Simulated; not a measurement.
# Amorphous silicon: distribution of bond angles

Amorphous silicon at 2.27 g/cm³. 114 atoms were melted at 3500 K with Tersoff's potential (1989) and cooled to 700 K at 10 K/ps, then annealed at 1200 K for 20 ps. After that the atoms were relaxed with PBE in the fixed cell. The density is an input, not a result.

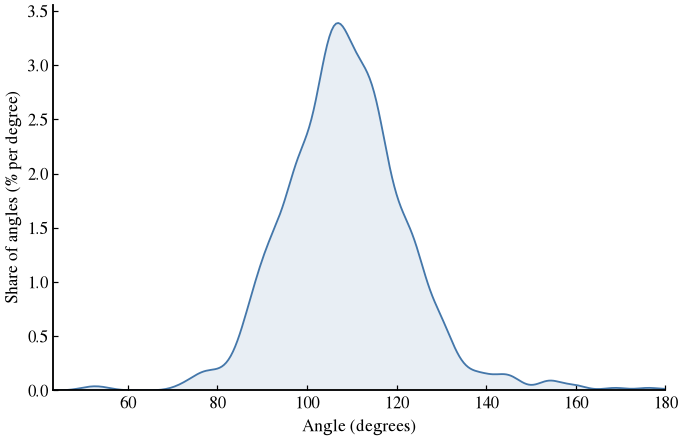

The Si–Si–Si angles average 108.7° with a standard deviation of 13.8°; 91 % of the atoms have four neighbours, 8 % five and 1 % three. The curve is smoothed by 2.5°.

Unless a measurement is named, the values are calculated.

Measured cost: 57 s on 4 threads of Intel Xeon Platinum 8375C at 2.90GHz (Ice Lake), shared host (relaxation of atoms, PBE, Si, 114 atoms, k-mesh 1×1×1, cutoff 420 eV).
